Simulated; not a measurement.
A series of calculations on CH$_{9}$NSSi$_{3}$

Part 1: Relaxation

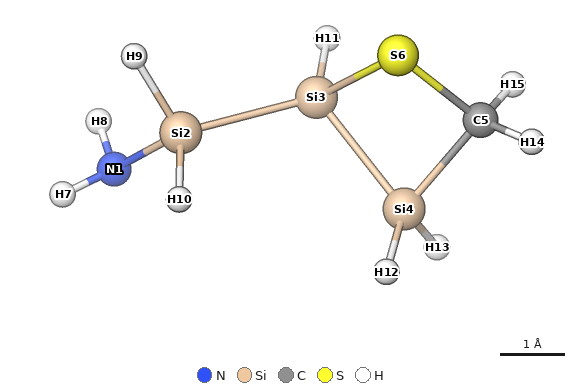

This is the input geometry for a relaxation of CH₉NSSi₃. A ball-and-stick model, seen face on.

The run was meant to prepare an end point of a later path (inversion) calculation, from a guessed geometry; whether the relaxed structure still is that end point isn't judged here.

Method: RKS PBE0/cc-pVDZ.

Input
```yaml
crystal:
  periodic: [false, false, false]
  atoms:
    - { symbol: "N", position_ang: [0.7256, -2.8459, -1.1011] }
    - { symbol: Si, position_ang: [1.0886, -1.6352, 0.0559] }
    - { symbol: Si, position_ang: [-0.5772, -0.1494, 0.5281] }
    - { symbol: Si, position_ang: [-0.4107, 1.6545, -0.7748] }
    - { symbol: C, position_ang: [-0.9672, 2.5098, 0.8394] }
    - { symbol: S, position_ang: [-0.0098, 1.3929, 1.9639] }
    - { symbol: H, position_ang: [1.5467, -3.3022, -1.3819] }
    - { symbol: H, position_ang: [0.1083, -3.4871, -0.7022] }
    - { symbol: H, position_ang: [1.477, -2.4222, 1.2792] }
    - { symbol: H, position_ang: [2.3142, -0.9758, -0.4399] }
    - { symbol: H, position_ang: [-1.9078, -0.6868, 0.8898] }
    - { symbol: H, position_ang: [0.8753, 2.0616, -1.2614] }
    - { symbol: H, position_ang: [-1.5861, 1.7747, -1.8377] }
    - { symbol: H, position_ang: [-0.6495, 3.5662, 0.9173] }
    - { symbol: H, position_ang: [-2.0492, 2.4943, 1.0548] }
basis:
  gaussian: { orbitals: cc-pVDZ }
hamiltonian:
  xc: pbe0
relax:
  f_tol: 0.015
  max_steps: 40
```

Command:
```bash
dft run input.yaml --threads 2 --pin off --max-ram 3072MiB --backend cpu --events-out ev --progress --plain --runs-dir out
```

Question: What does the optimiser find from here?

Answer: After 10 accepted moves (12 points after the start) the energy has fallen by 0.834 eV. Largest force component: 3.5 eV/Å at the start, 0.0091 eV/Å at the end. The line search rejected the trial steps at points 3, 11 of the run, counted from 0. The forces were under the threshold at step 9 (counted from 0), but the run went on from there. The largest move after the best rigid fit is that of H11, 0.51 Å. Largest moves by element: H 0.51 Å, S 0.33 Å, Si 0.32 Å, N 0.14 Å, C 0.12 Å. Among the contacts that change: Si3–Si4 2.231 → 2.339 Å, Si4–H13 1.589 → 1.502 Å, Si2–Si3 2.282 → 2.350 Å, Si4–H12 1.434 → 1.500 Å. Bond angles that change, for instance: N1–Si2–H9 103.5° → 116.3°, Si2–Si3–Si4 110.6° → 122.5°, Si3–Si4–H13 113.4° → 122.7°.

The structure at the end:

```xyz
15

N     0.8048   -2.9363   -1.0227
Si    1.2519   -1.7096    0.1579
Si   -0.5658   -0.2347    0.3647
Si   -0.6980    1.7710   -0.8321
C    -0.8927    2.5854    0.8917
S    -0.2848    1.2198    1.9906
H     1.5574   -3.5593   -1.3100
H     0.0004   -3.5082   -0.7739
H     1.6293   -2.2092    1.5319
H     2.4343   -0.9743   -0.3957
H    -1.8540   -1.0070    0.5003
H     0.6151    2.1466   -1.4521
H    -1.7973    2.0592   -1.8150
H    -0.2827    3.4870    1.0548
H    -1.9397    2.8189    1.1390
```

After the run, drawn alike:

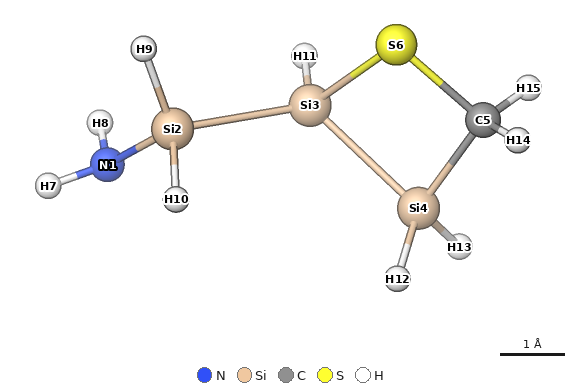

Part 2: Relaxation

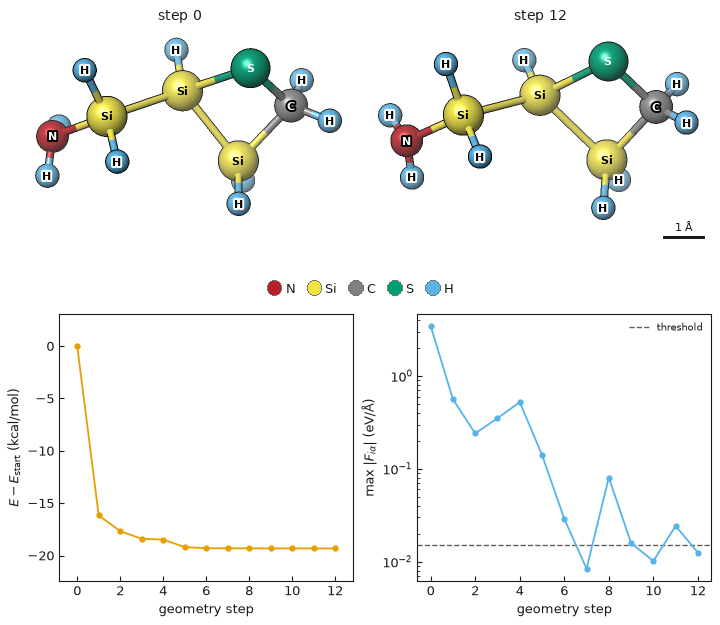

First and last geometry of a relaxation of CH9NSSi3, with the history of the run. A ball-and-stick model, seen at a tilt.

The run was meant to prepare an end point of a later path (inversion) calculation, from a guessed geometry; whether the relaxed structure still is that end point isn't judged here.

Computed with RKS PBE0/cc-pVDZ. Set-up: no spin polarisation; force threshold 0.015 eV/Å; at most 40 steps.

Question: Did the run converge, and what did it change?

Answer: It converged. After 12 geometry steps the energy has fallen by 19.3 kcal/mol. The largest force component goes from 3.5 to 0.013 eV/Å. The forces were under the threshold at step 7 (counted from 0), but the run went on from there. The atom that moves furthest after the best rigid fit is an H atom (0.88 Å). By element the largest moves are H 0.88 Å, Si 0.35 Å, S 0.29 Å, N 0.26 Å, C 0.18 Å. Near-neighbour distances that change, for instance: Si–Si 2.231 → 2.342 Å, H–Si 1.589 → 1.503 Å, Si–Si 2.282 → 2.364 Å, H–Si 1.434 → 1.501 Å. Bond angles that change, for instance: Si–Si–Si 110.6° → 122.1°, Si–Si–H 113.4° → 122.9°, Si–Si–H 119.6° → 112.2°. Among other motions, torsion angles change about N–Si by about 45°. Cost: 91 s on 2 threads of Arm Neoverse V2 (shared host), peak memory 0.47 GiB.

Part 3: Path

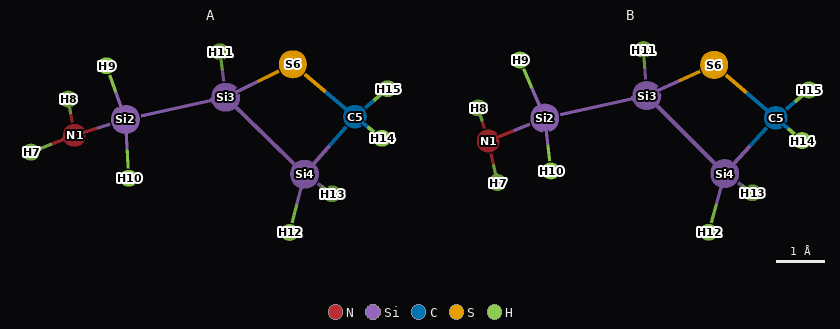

The two relaxed end points of a path for CH9NSSi3. Style: ball-and-stick. Shown from a free direction.

All numbers below come from RKS PBE0/cc-pVDZ.

Run with 9 movable images; climbing image; force threshold 0.05 eV/Å; iteration limit 17.

Start:
```xyz
15

N     0.8062   -2.9360   -1.0223
Si    1.2505   -1.7103    0.1603
Si   -0.5670   -0.2346    0.3630
Si   -0.6947    1.7719   -0.8329
C    -0.8939    2.5853    0.8908
S    -0.2898    1.2187    1.9906
H     1.5593   -3.5593   -1.3078
H     0.0008   -3.5077   -0.7761
H     1.6238   -2.2110    1.5351
H     2.4349   -0.9753   -0.3894
H    -1.8559   -1.0063    0.4944
H     0.6203    2.1473   -1.4490
H    -1.7910    2.0613   -1.8187
H    -0.2839    3.4864    1.0562
H    -1.9415    2.8192    1.1353
```

End:
```xyz
15

N     1.0595   -3.0572   -0.9015
Si    1.2546   -1.7684    0.2822
Si   -0.5523   -0.2550    0.4612
Si   -0.6886    1.6823   -0.8480
C    -0.8675    2.5995    0.8238
S    -0.2583    1.2962    1.9956
H     1.0002   -2.7523   -1.8707
H     0.2870   -3.6962   -0.7250
H     1.4633   -2.4178    1.6187
H     2.4737   -0.9842   -0.0980
H    -1.8560   -0.9938    0.6390
H     0.6199    2.0195   -1.5011
H    -1.7919    1.9198   -1.8407
H    -0.2535    3.5066    0.9300
H    -1.9118    2.8503    1.0639
```

### What barrier does the band find between them, and by what path?

The energy climbs by 0.057 eV to image 5 and then falls by 0.050 eV, so the end point sits at +0.007 eV. The motion is an umbrella inversion at N1. No bond forms or breaks between the ends. Among the angles between lasting bonds that change up to the highest image: Si2–N1–H8 115.4° → 124.3°, Si2–N1–H7 115.3° → 122.4°. The band converged in 11 iterations. The largest component of the band force went from 9.5 to 0.041 eV/Å. The climbing image converged on the top of the path. Its vibrational analysis gives one imaginary mode (364i cm⁻¹), as a transition state must have.

Energies of the converged images:

```json
{"image": "0", "path (Å)": "0.00", "E (eV)": "0.000"}
{"image": "1", "path (Å)": "0.19", "E (eV)": "0.001"}
{"image": "2", "path (Å)": "0.38", "E (eV)": "0.002"}
{"image": "3", "path (Å)": "0.57", "E (eV)": "0.009"}
{"image": "4", "path (Å)": "0.76", "E (eV)": "0.034"}
{"image": "5", "path (Å)": "0.95", "E (eV)": "0.057"}
{"image": "6", "path (Å)": "1.14", "E (eV)": "0.037"}
{"image": "7", "path (Å)": "1.34", "E (eV)": "0.020"}
{"image": "8", "path (Å)": "1.54", "E (eV)": "0.012"}
{"image": "9", "path (Å)": "1.73", "E (eV)": "0.008"}
{"image": "10", "path (Å)": "1.93", "E (eV)": "0.007"}
```

The geometry at the top of the path:

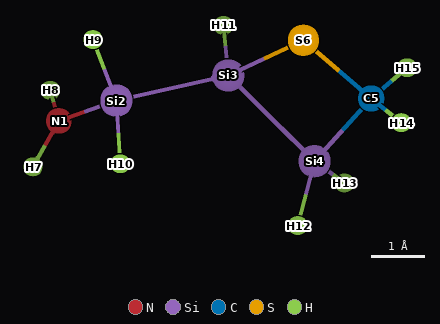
